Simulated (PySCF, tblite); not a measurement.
# C₆H₉BN₂: geometry, infrared bands and NMR shifts

What infrared bands and NMR shifts should C₆H₉BN₂ (`C#C[B@H-](C#N)[NH2+]CC=C`) show?

Programs: tblite 0.8.0 and PySCF 2.14.0, with density-fitted response routines of our own. Each step states its level of theory. These are calculated values for one molecule in the gas phase, unless marked as measured. Atoms are numbered from 0 throughout.

## Step 1: The starting structure

18 atoms, charge 0, multiplicity 1; geometry from: force field or distance geometry start.

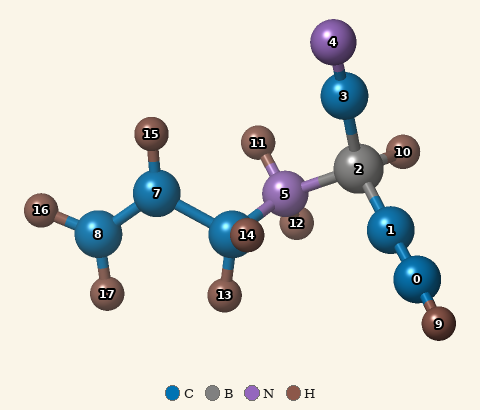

As it starts; carbon blue, boron grey, nitrogen purple, hydrogen brown, atoms numbered.

## Step 2: Geometry optimisation with GFN2-xTB

What the job is given:

```
{"job": {"kind": "relax", "xc": "GFN2-xTB", "basis": "xTB"}, "charge": 0, "multiplicity": 1}
C      2.802700    -1.747700    -0.139900
C      2.243300    -0.702400    -0.428000
B      1.561400     0.598700    -0.793900
C      1.735200     1.585800     0.390600
N      1.866500     2.301400     1.311100
N      0.088200     0.405300    -1.115600
C     -0.623300    -0.478800    -0.254700
C     -1.823500     0.279900     0.254200
C     -3.018400    -0.241000    -0.038800
H      3.263700    -2.679700     0.122200
H      2.067700     1.102700    -1.755000
H     -0.352900     1.366700    -1.019100
H     -0.053100     0.164200    -2.122500
H     -0.979400    -1.399000    -0.802000
H     -0.052400    -0.799300     0.627700
H     -1.696600     1.192100     0.828800
H     -3.957700     0.222400     0.270800
H     -3.080100    -1.165000    -0.612100
```

On the command line:

```sh
OMP_NUM_THREADS=1 python probes_run.py task.json out
```

One launch serves the whole session: the jobs run in the order shown.

**Question.** This job is followed by: GFN2-xTB harmonic vibrations, gas phase; GIAO PBE0/pcSseg-1 NMR shielding, non-relativistic, gas phase. Predict these results of the whole session: strongest single infrared mode (GFN2-xTB); zero-point energy (GFN2-xTB); ¹³C shifts against TMS (PBE0/pcSseg-1); ¹H shifts against TMS (PBE0/pcSseg-1); ¹¹B shifts against BF3·OEt2 (PBE0/pcSseg-1); ¹⁵N shifts against NH3 (PBE0/pcSseg-1); surface potential, least and greatest.

**Answer**, as computed:

```
                                   quantity                                                     value
  strongest single infrared mode (GFN2-xTB)                                     2432 cm⁻¹, 208 km/mol
               zero-point energy (GFN2-xTB)                                             87.0 kcal/mol
     ¹³C shifts against TMS (PBE0/pcSseg-1)                 141.4, 132.6, 129.6, 95.6, 95.1, 50.1 ppm
      ¹H shifts against TMS (PBE0/pcSseg-1)  6.04, 5.90, 5.77, 4.38, 4.19, 2.85, 2.81, 2.58, 1.81 ppm
¹¹B shifts against BF3·OEt2 (PBE0/pcSseg-1)                                                 -28.7 ppm
     ¹⁵N shifts against NH3 (PBE0/pcSseg-1)                                           336.4, 71.7 ppm
      surface potential, least and greatest                                        -2.15 V and 2.68 V
```

What this shows: Relaxing lowered the energy by 0.660 eV in 144 steps; the close pair that moved most is B2–N5, from 1.520 to 1.652 Å. No mode is imaginary among the 48: a minimum at this level. The strongest single mode, at 2432 cm⁻¹, moves mainly H10. GFN2-xTB is a fitted tight-binding method: band positions and strengths are rough. Its intensities can rank the bands wrongly. The most deshielded carbon is C7 (alkene CH), at 141.4 ppm: an sp2 carbon of a C=C bond. H15 (hydrogen on an alkene CH) lies farthest downfield among hydrogen, at 6.04 ppm; attached to an sp2 carbon and in the plane of the double bond. At PBE0/pcSseg-1: The widest tensor belongs to N4: span 534 ppm, with a paramagnetic part of -408 ppm. At PBE0/pcSseg-1, counted by nearest atom on the grid, the HOMO lies on C0, C1 about 39 % each; H10 9 %, the LUMO on C7, C8 about 25 % each; H15, H16, H17 about 7 % each.

Wall time with 18 atoms in the input: PBE0/pcSseg-1 NMR shielding in PySCF, 33 s, on one thread of Intel Xeon 6975P-C. The hosts were shared with other jobs, which can slow a run.
